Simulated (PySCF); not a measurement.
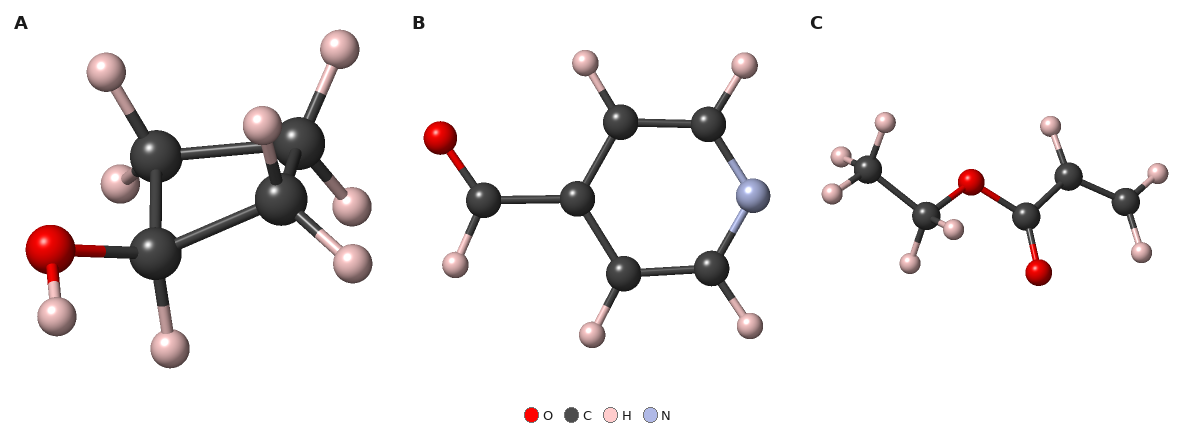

The picture comes from a calculation with PySCF.

**Which panel belongs to which SMILES?**
(1) O=Cc1ccncc1
(2) OC1CCC1
(3) C=CC(=O)OCC

A is (2), B is (1), C is (3).

Time and hardware: 3 timed runs behind this (inputs of 13 to 15 atoms) took 24 to 92 s of wall time each, on one thread (processor not recorded).
